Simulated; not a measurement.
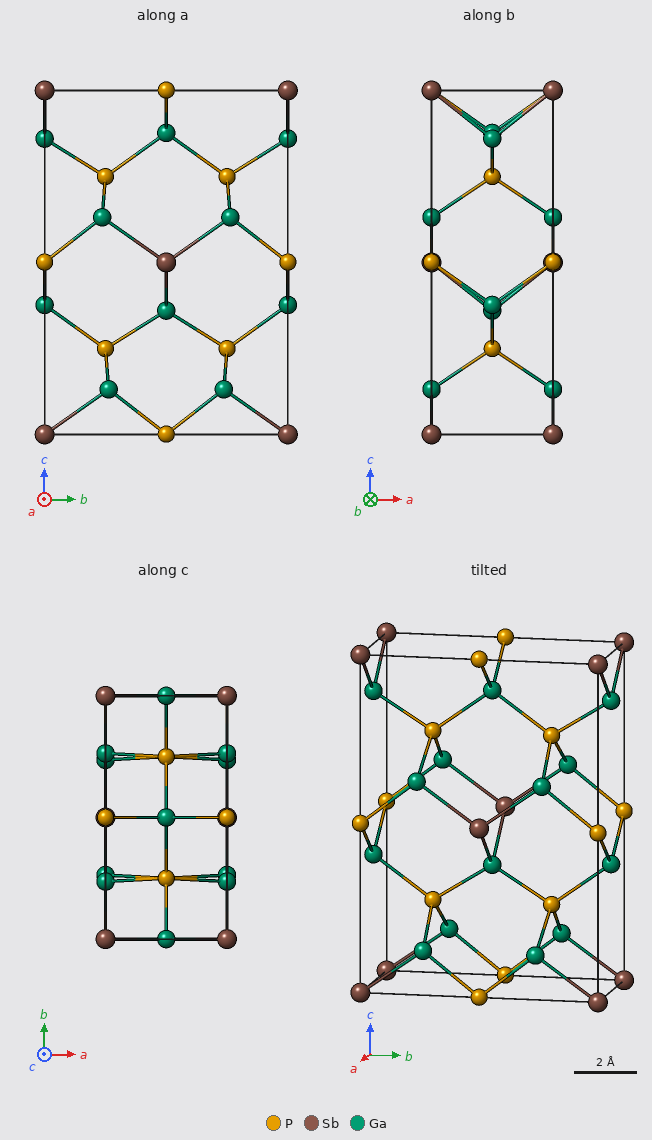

An orthographic ball-and-stick view of the structure, along the a axis, along the b axis, along the c axis and slightly off an axis. The edges of the conventional unit cell are marked.

Lattice parameters: a = 3.976 Å, b = 7.962 Å, c = 11.257 Å, α = 90.00°, β = 90.00°, γ = 90.00°.

Transcribe the picture into a table of Wyckoff sites, with free fractional coordinates to two decimals.

Answer. Space group Amm2 (No. 38).
```csv
atom,site,x,y,z
P,2a,0.00,0.50,0.00
P,4e,0.50,0.25,0.25
Sb,2a,0.00,0.50,0.50
Ga,2b,0.50,0.50,0.88
Ga,4d,0.00,0.26,0.13
Ga,2b,0.50,0.50,0.36
```

Provenance: a structure type filled with these elements by a generator (whether the compound takes this form wasn't checked). Earlier steps of the study may have refined or changed the cell and positions. The program was used for an electronic-structure calculation on it.
